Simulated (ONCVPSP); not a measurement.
**Pseudopotential generation for In: ONCV, PBE**

Do these settings give a usable potential? It is generated, then checked for transferability, scattering, ghosts and hardness.

The numbers are computed with ONCVPSP 4.0.1 (PBE, scalar-relativistic, spin-unpolarised reference atom).

### 1 Starting point

The settings as typed:

- element: indium (In, Z = 49)
- type: optimised norm-conserving Vanderbilt (ONCV)
- frozen core: [Ar] 3d10
- valence charge: 21
- reference configuration: 4s2 4p6 4d10 5s2 5p1
- partial waves: 4s+5s: rc 1.30 bohr, ncon 3, nbas 7, qcut 7.5 1/bohr, 2 projectors; 4p+5p: rc 1.25 bohr, ncon 4, nbas 8, qcut 12.5 1/bohr, 2 projectors; 4d: rc 1.65 bohr, ncon 4, nbas 9, qcut 8.9 1/bohr, 3 projectors, debl 0.5 Ha
- local potential: polynomial inside 0.95 bohr (lpopt 5, dvloc0 0 Ha)
- core correction: not asked for

The nodes and maxima of the atom's own shells, from an earlier all-electron run, set the scale for the radii.

All-electron outer shells of the reference configuration (PBE, scalar-relativistic, ld1.x):

```
shell  level (eV)  outermost node (bohr)  outermost maximum (bohr)
   3p     -649.14                   0.14                      0.31
   3d     -432.71                      –                      0.26
   4s     -119.66                   0.41                      0.77
   4p      -78.13                   0.42                      0.82
   4d      -18.62                   0.40                      0.94
   5s       -8.21                   1.02                      2.16
   5p       -2.52                   1.14                      2.85
```

### 2 Generation

File In.dat:

```
# ATOM AND REFERENCE CONFIGURATION
# atsym  z   nc   nv     iexc    psfile
  In 49.00    6    5        4      upf
#
#   n    l    f
    1    0    2.00
    2    0    2.00
    2    1    6.00
    3    0    2.00
    3    1    6.00
    3    2   10.00
    4    0    2.00
    4    1    6.00
    4    2   10.00
    5    0    2.00
    5    1    1.00
#
# PSEUDOPOTENTIAL AND OPTIMIZATION
# lmax
    2
#
#   l,   rc,      ep,       ncon, nbas, qcut
    0    1.30    0.00    3    7    7.50
    1    1.25    0.00    4    8   12.50
    2    1.65    0.00    4    9    8.90
#
# LOCAL POTENTIAL
# lloc, lpopt,  rc(5),   dvloc0
    4    5    0.95    0.00
#
# VANDERBILT-KLEINMAN-BYLANDER PROJECTORs
# l, nproj, debl
    0    2    2.70
    1    2    1.20
    2    3    0.50
#
# MODEL CORE CHARGE
# icmod, fcfact, rcfact
    0    0.00    0.00
#
# LOG DERIVATIVE ANALYSIS
# epsh1, epsh2, depsh
   -6.00    5.00    0.04
#
# OUTPUT GRID
# rlmax, drl
    6.00    0.01
#
# TEST CONFIGURATIONS
# ncnf
    4
# nvcnf
#   n    l    f
    5
    4    0    2.00
    4    1    6.00
    4    2   10.00
    5    0    2.00
    5    1    0.00
#
    5
    4    0    2.00
    4    1    6.00
    4    2   10.00
    5    0    1.00
    5    1    0.00
#
    5
    4    0    2.00
    4    1    6.00
    4    2   10.00
    5    0    0.00
    5    1    0.00
#
    5
    4    0    2.00
    4    1    6.00
    4    2    9.00
    5    0    2.00
    5    1    2.00
#
```

Launch:

```sh
$ oncvpsp.x < In.dat > In.out
```

What the program wrote to In.out (without the consistency checks and plot data):

```text
ONCVPSP  (Optimized Norm-Conservinng Vanderbilt PSeudopotential)
scalar-relativistic version 4.0.1

#   n    l    f        energy (Ha)
    1    0    2.00    -1.0199550E+03
    2    0    2.00    -1.5271681E+02
    2    1    6.00    -1.3706868E+02
    3    0    2.00    -2.8979330E+01
    3    1    6.00    -2.3855262E+01
    3    2   10.00    -1.5901853E+01
    4    0    2.00    -4.3974108E+00
    4    1    6.00    -2.8712316E+00
    4    2   10.00    -6.8439220E-01
    5    0    2.00    -3.0176496E-01
    5    1    1.00    -9.2560952E-02

Reference configufation results
  iterations    22
  all-electron total energy (Ha)   -5.88163595D+03

Begin loop to  construct optimized pseudo wave functions
and semi-local pseudopoentials for all angular momenta

Calculating optimized projector #   1

 for l=   0

    Fraction of norm inside rc  0.931165
    Optimizing pswf for qcut=   7.50 a_B^-1,  ecut=  28.10 Ha
    Residual kinetic energy error=  1.61D-04 Ha

    Energy error per electron        Cutoff
         Ha          eV             Ha
         0.01000     0.27211       17.79
         0.00100     0.02721       23.66
         0.00010     0.00272       38.56
         0.00001     0.00027      120.88

Calculating optimized projector #   2

 for l=   0

    Fraction of norm inside rc  0.050720
    Optimizing pswf for qcut=   7.50 a_B^-1,  ecut=  28.10 Ha
    Residual kinetic energy error=  1.26D-04 Ha

    Energy error per electron        Cutoff
         Ha          eV             Ha
         0.01000     0.27211       13.18
         0.00100     0.02721       22.60
         0.00010     0.00272       29.52
         0.00001     0.00027       91.94

Calculating optimized projector #   1

 for l=   1

    Fraction of norm inside rc  0.849621
    Optimizing pswf for qcut=  12.50 a_B^-1,  ecut=  78.06 Ha
    Residual kinetic energy error=  7.56D-08 Ha

    Energy error per electron        Cutoff
         Ha          eV             Ha
         0.01000     0.27211       35.29
         0.00100     0.02721       48.24
         0.00010     0.00272       57.73
         0.00001     0.00027       65.20

Calculating optimized projector #   2

 for l=   1

    Fraction of norm inside rc  0.020806
    Optimizing pswf for qcut=  12.50 a_B^-1,  ecut=  78.06 Ha
    Residual kinetic energy error=  1.35D-08 Ha

    Energy error per electron        Cutoff
         Ha          eV             Ha
         0.01000     0.27211       11.99
         0.00100     0.02721       34.43
         0.00010     0.00272       48.98
         0.00001     0.00027       59.24

WARNING wellstate: negative energy specified for n= 5 l=  2
WARNING scattering state with energy  0.25000000
WARNING will be used for the first projector

   Wellstate for l =  2  n =  5
     eigenvalue =   0.2500
     asymptotic potential =   0.7500
     half-point radius =  6.3892

   Wellstate for l =  2  n =  6
     eigenvalue =   0.7500
     asymptotic potential =   1.2500
     half-point radius =  6.3615

Calculating optimized projector #   1

 for l=   2

    Fraction of norm inside rc  0.839183
    Optimizing pswf for qcut=   8.91 a_B^-1,  ecut=  39.66 Ha
    Residual kinetic energy error=  5.71D-06 Ha

    Energy error per electron        Cutoff
         Ha          eV             Ha
         0.01000     0.27211       25.45
         0.00100     0.02721       30.76
         0.00010     0.00272       34.95
         0.00001     0.00027       39.11

Calculating optimized projector #   2

 for l=   2

    Fraction of norm inside rc  0.036217
    Optimizing pswf for qcut=   8.91 a_B^-1,  ecut=  39.66 Ha
    Residual kinetic energy error=  9.20D-07 Ha

    Energy error per electron        Cutoff
         Ha          eV             Ha
         0.01000     0.27211       18.59
         0.00100     0.02721       25.84
         0.00010     0.00272       31.53
         0.00001     0.00027       35.90

Calculating optimized projector #   3

 for l=   2

    Fraction of norm inside rc  0.040436
    Optimizing pswf for qcut=   8.91 a_B^-1,  ecut=  39.66 Ha
    Residual kinetic energy error=  1.94D-06 Ha

    Energy error per electron        Cutoff
         Ha          eV             Ha
         0.01000     0.27211       20.03
         0.00100     0.02721       27.19
         0.00010     0.00272       32.77
         0.00001     0.00027       37.10

Construct Vanderbilt / Kleinmman-Bylander projectors

B matrix Hermiticity error, ll=   0
   1   2    6.5417E-04

  Orthonormal projector coefficients  1.7595E+01  3.0662E+00

B matrix Hermiticity error, ll=   1
   1   2    2.7393E-04

  Orthonormal projector coefficients  1.4488E+01  2.1377E+00

B matrix Hermiticity error, ll=   2
   1   2    7.2752E-05
   1   3   -1.2358E-04
   2   3    1.1647E-05

  Orthonormal projector coefficients  4.6663E+00 -2.7728E+00 -1.6881E+00

Pseudoatom total energy -189.272699

Diagnostic tests using Vanderbilt-Kleinman-Bylander pseudopotentials
  1 or more projectors used as specified by nproj input data

   l    rcore       rmatch      e in        delta e   norm test  slope test

   0   1.3073866   1.3470817  -4.3974108   0.0000761   1.0002821   1.0002859
   0   1.3073866   1.3470817  -0.3017650   0.0000135   1.0000807   1.0000567

   1   1.2537708   1.2918380  -2.8712316  -0.0000106   1.0002160   1.0002370
   1   1.2537708   1.2918380  -0.0925610   0.0000069   1.0001134   1.0000960

   2   1.6509171   1.7010425  -0.6843922  -0.0000090   1.0001474   1.0001568
   2   1.6509171   1.7010425   0.2500000  -0.0000078   1.0002799   1.0002799
   2   1.6509171   1.7010425   0.7500000  -0.0000015   1.0003058   1.0003058

 Testing for bound ghosts
   n   l    E NL Schr. Eq   E Basis Diag.   E Cutoff

   1   0       -4.397335       -4.397392    111.27
   2   0       -0.301751       -0.193633    111.27

   2   1       -2.871242       -2.871218    193.14
   3   1       -0.092554        0.197099    193.14

   3   2       -0.684401       -0.684187    203.66

 Testing for highly-localized positive-energy ghosts
       l    <radius>/rc     E Basis Diag.   E Cutoff

       0        0.742045        6.323912    111.27  WARNING - GHOST(+)

Test configuration 0

   n   l     f        eae           eps        diff
   1   0  2.0000-1019.95496395
   2   0  2.0000 -152.71680934
   2   1  6.0000 -137.06867834
   3   0  2.0000  -28.97933047
   3   1  6.0000  -23.85526208
   3   2 10.0000  -15.90185308
   4   0  2.0000   -4.39741076   -4.39733468    7.61D-05
   4   1  6.0000   -2.87123162   -2.87124222   -1.06D-05
   4   2 10.0000   -0.68439220   -0.68440118   -8.98D-06
   5   0  2.0000   -0.30176496   -0.30175145    1.35D-05
   5   1  1.0000   -0.09256095   -0.09255406    6.89D-06

    Total energies and differences
      AE_ref= -5.88163595D+03  AE_tst= -5.88163595D+03  dif=  0.00D+00
      PS_ref= -1.89272699D+02  PS_tst= -1.89272699D+02  dif= -5.68D-13
      PSP excitation error=  5.68D-13

Test configuration 1

   n   l     f        eae           eps        diff
   1   0  2.0000-1020.23088656
   2   0  2.0000 -152.99126966
   2   1  6.0000 -137.34330486
   3   0  2.0000  -29.25359294
   3   1  6.0000  -24.12953529
   3   2 10.0000  -16.17605630
   4   0  2.0000   -4.67171257   -4.67172575   -1.32D-05
   4   1  6.0000   -3.14569823   -3.14569961   -1.38D-06
   4   2 10.0000   -0.95816598   -0.95818900   -2.30D-05
   5   0  2.0000   -0.54849627   -0.54847882    1.74D-05

    Total energies and differences
      AE_ref= -5.88163595D+03  AE_tst= -5.88143885D+03  dif=  1.97D-01
      PS_ref= -1.89272699D+02  PS_tst= -1.89075563D+02  dif=  1.97D-01
      PSP excitation error= -3.46D-05

Test configuration 2

   n   l     f        eae           eps        diff
   1   0  2.0000-1020.62443740
   2   0  2.0000 -153.38008447
   2   1  6.0000 -137.73238653
   3   0  2.0000  -29.64280069
   3   1  6.0000  -24.51873439
   3   2 10.0000  -16.56498989
   4   0  2.0000   -5.06106775   -5.06204518   -9.77D-04
   4   1  6.0000   -3.53499747   -3.53552525   -5.28D-04
   4   2 10.0000   -1.34244364   -1.34259941   -1.56D-04
   5   0  1.0000   -0.86991953   -0.86995044   -3.09D-05

    Total energies and differences
      AE_ref= -5.88163595D+03  AE_tst= -5.88073196D+03  dif=  9.04D-01
      PS_ref= -1.89272699D+02  PS_tst= -1.88368554D+02  dif=  9.04D-01
      PSP excitation error= -1.63D-04

Test configuration 3

psatom: WARNING lschvkbb convergence error n,l,iter=   3   1   4
ea(ii),et,emin,emax -1.001213E-01 -1.101334E-01 -1.101334E-01 -1.101334E-01
run_config: WARNING for fully non-local PS atom, stg. 1
 WARNING no output for configuration 4

Test configuration 4

   n   l     f        eae           eps        diff
   1   0  2.0000-1020.22175125
   2   0  2.0000 -152.99583278
   2   1  6.0000 -137.34695636
   3   0  2.0000  -29.25124766
   3   1  6.0000  -24.12719023
   3   2 10.0000  -16.17533202
   4   0  2.0000   -4.64244203   -4.64110645    1.34D-03
   4   1  6.0000   -3.10716522   -3.10603579    1.13D-03
   4   2  9.0000   -0.88891193   -0.88767161    1.24D-03
   5   0  2.0000   -0.37722966   -0.37725473   -2.51D-05
   5   1  2.0000   -0.13515932   -0.13515456    4.76D-06

    Total energies and differences
      AE_ref= -5.88163595D+03  AE_tst= -5.88096320D+03  dif=  6.73D-01
      PS_ref= -1.89272699D+02  PS_tst= -1.88600391D+02  dif=  6.72D-01
      PSP excitation error=  4.37D-04
```

Wall time 5.6 s (1 thread of Intel Xeon Platinum 8375C at 2.90GHz, shared host).

The projector energies used in the d channel were -0.684, 0.250, 0.750 Ha; the program set a typed value aside.

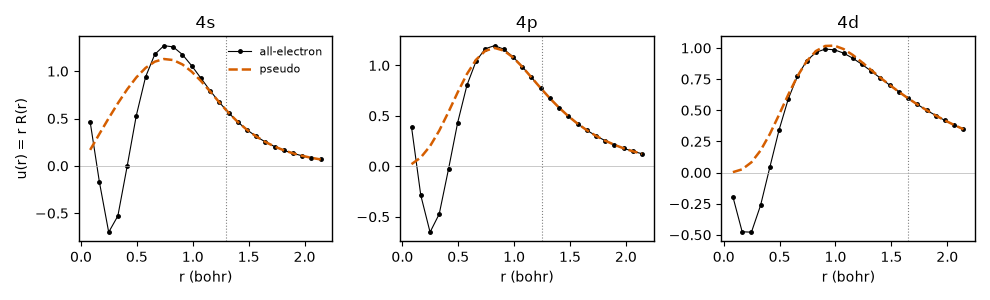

Bound waves of the atom and their pseudo partners (4s, 4p, 4d), with the matching radii dotted. The curves join 26 sampled radii, too few to resolve the innermost nodes.

### 3 Transferability, from the output's test configurations

1 test gave no usable energy difference (4s2 4p6 4d10 5s0 5p0).

The tests as a table, with energies relative to 4s2 4p6 4d10 5s2 5p1.

```tsv
valence configuration	charge	ΔE all-electron (eV)	error AE − PS (meV)
4s2 4p6 4d10 5s2 5p0	+1	5.363	-0.9
4s2 4p6 4d10 5s1 5p0	+2	24.599	-4.4
4s2 4p6 4d9 5s2 5p2	0	18.306	+12
```

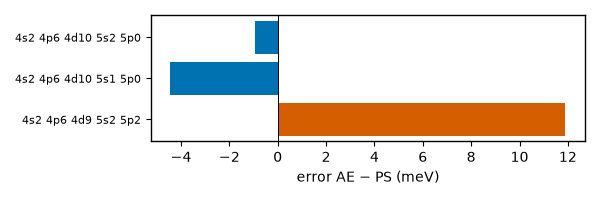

Error of the potential in each test configuration.

### 4 Does it scatter like the atom?

Taken from the files of the generation run. The phase is arctan(r·R′/R) of the radial function R, unwrapped, with energies in Ha. A pole is an energy at which the radial function vanishes at the test radius. The pseudo phase is shifted by a multiple of π to meet the all-electron one at the reference energy. Levels narrower than the energy grid can be missing from the poles. The last column is the largest difference on the grid between −0.5 and +0.5 Ha.

```tsv
channel	radius (bohr)	reference (Ha)	poles AE	poles PS	window around the reference with phases within 0.05 rad (Ha)	largest difference near zero (rad)
s	1.32	-0.30	-3.52	-3.52	below 4.7	0.000
p	1.27	-0.09	-1.32	-1.32	the whole range	0.000
d	1.67	-0.68	-0.04	-0.04	the whole range	0.000
```

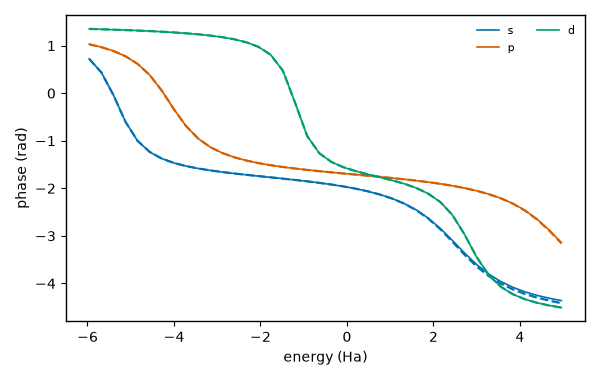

All-electron (solid) and pseudo (dashed) phases against energy.

### 5 Convergence and ghost test

Read off the output, the cutoffs (Ha) at which the residual kinetic energy of the hardest occupied pseudo-wave falls to 1 and 0.1 mHa per electron: 48 Ha and 58 Ha.

The program's own ghost test: no bound ghost flagged; GHOST(+) flagged for s at 172.1 eV.

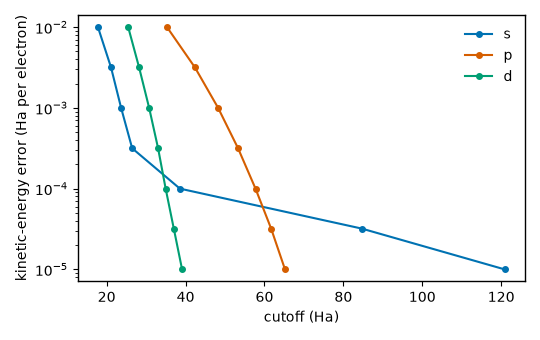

Convergence profile of the first projector's wave in each channel.

### 6 Summary of results

| quantity | value |
| --- | --- |
| cutoffs for 1 and 0.1 mHa per electron, occupied waves | 48 Ha and 58 Ha |
| bound ghosts | none found |
| GHOST(+) flags | s at 172 eV |
| largest test error (AE − PS) | +12 meV, for 4s2 4p6 4d9 5s2 5p2 (1 test unsolved) |
| largest phase difference near zero energy, channels read | 0.000 rad |
| projector energies reset by the program | d: -0.684, 0.250, 0.750 Ha |

**Reading.** By total energies transferability is good where solved: the largest error is 12 meV on 18.3 eV, for 4s2 4p6 4d9 5s2 5p2. Of the tests 1 gave no usable energy difference, which is a warning in itself. The potential is hard: the looser tolerance needs 48 Ha. At the looser tolerance the 4p wave is the slowest; 5p needs 34 Ha. No bound ghost shows below the valence levels. Near zero energy the phases of the channels with partial waves agree within 0.001 rad. The program also flags highly localised states, GHOST(+) (s). These are tests on the free atom; a crystal test is still owed.
